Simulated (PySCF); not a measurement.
# C₆H₈Cl₂F₄ (SMILES FC(F)(Cl)CCC(F)(F)CCCl): what the fields show

Input

```
{"job": {"xc": "WP04", "basis": "6-31G*", "kind": "nmr", "pop": true}, "charge": 0, "multiplicity": 1}
F      3.420727     0.501530     1.141715
C      3.181836    -0.218448     0.028493
F      4.103569    -1.196935     0.021144
Cl     3.491431     0.838220    -1.383509
C      1.778419    -0.790710     0.026901
C      0.722286     0.313156     0.092666
C     -0.684212    -0.280880     0.148151
F     -0.780380    -1.127741     1.216267
F     -0.882027    -1.084082    -0.939426
C     -1.792814     0.768019     0.221760
C     -3.165312     0.108866     0.290335
Cl    -4.430213     1.360591     0.375404
H      1.650363    -1.391682    -0.874805
H      1.691030    -1.444594     0.899264
H      0.874844     0.921200     0.985242
H      0.792301     0.950540    -0.789147
H     -1.728427     1.401721    -0.663485
H     -1.630938     1.381859     1.108542
H     -3.259085    -0.509969     1.182650
H     -3.358545    -0.489982    -0.599634
```

Command:

```sh
OMP_NUM_THREADS=1 python ens_run.py task.json out
```

Geometry: GFN2-xTB.

These are results of WP04/6-31G*, SCF density, gas phase, non-relativistic (PySCF), not measurements.

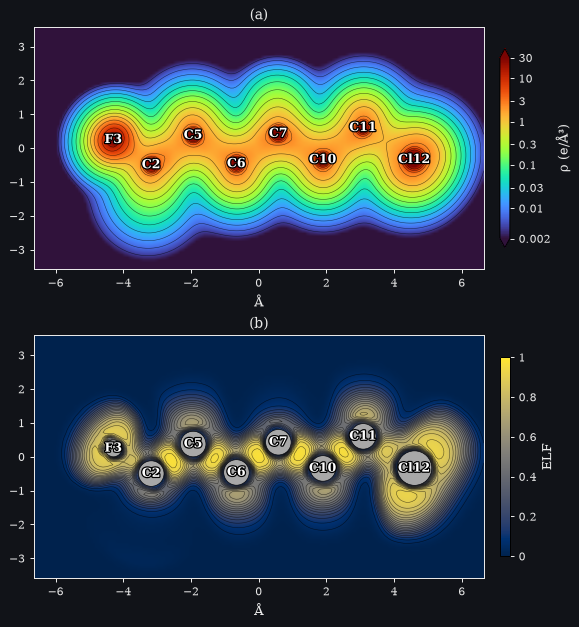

Figure 1. (a) total electron density; (b) electron localisation function on the plane of atoms C2, C5 and C6. Grey discs cover the atomic cores in the ELF map.

**What do the fields say about this system?**

- Atoms in the plane: C, F and Cl.
- C–F (1.34 Å): the density is about 2.3 e/Å³ at the midpoint, with its minimum of 1.8 e/Å³ about 0.5 Å from C; the ELF peaks at about 0.80 between the atoms (a shared but strongly polarised pair).
- C–C (1.52 Å): ρ is about 1.8 e/Å³ halfway; the ELF peaks at about 1 between the atoms (localised, covalent bonding).
- C–Cl (1.78 Å): ρ is about 1.3 e/Å³ halfway; the ELF peaks at about 0.90 between the atoms, as expected for localised, covalent bonding.
- The ELF also peaks beside Cl12 and F3, away from the bonds: lone-pair regions.

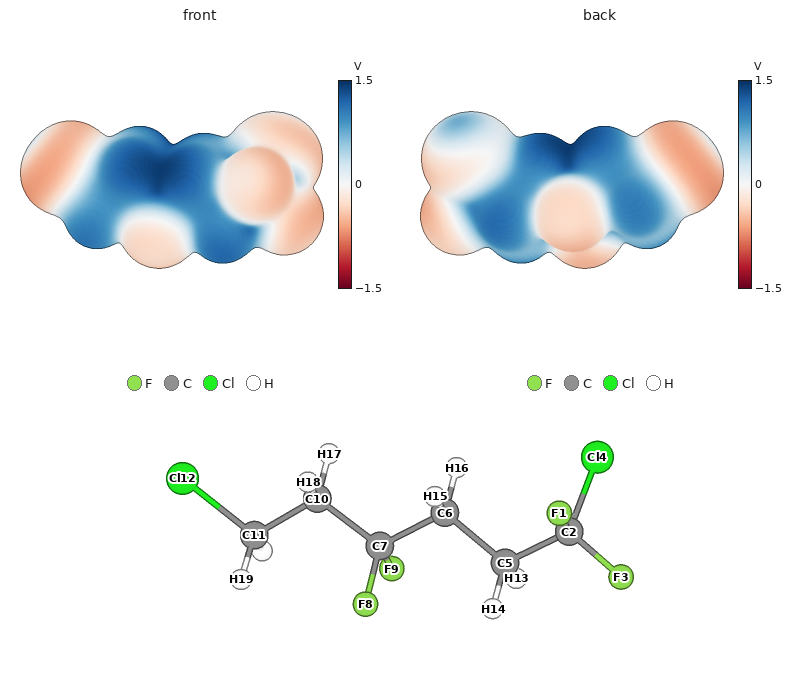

Figure 2. The electrostatic potential painted on the density surface at 0.002 e/bohr³, seen from the front and from behind; red is negative and blue positive. The bare structure is drawn below in the same view.

**Describe the electrostatic potential map.**

The most negative region (about −0.6 V) lies over Cl12, the most positive (about +1.4 V) over the C and H atoms. Cl4 shows a σ-hole: about +0.7 V at the tip opposite its bond, against about 0.0 V on its flanks. Cl12 shows a σ-hole: about +0.3 V at the tip opposite its bond, against about −0.5 V on its flanks.

Time and hardware: the WP04/6-31G* NMR shielding run behind this (20 atoms in its input) took 84 s of wall time on one thread of Arm Neoverse N1, with a peak memory of 0.92 GiB. The host was shared with other jobs, which can slow a run.
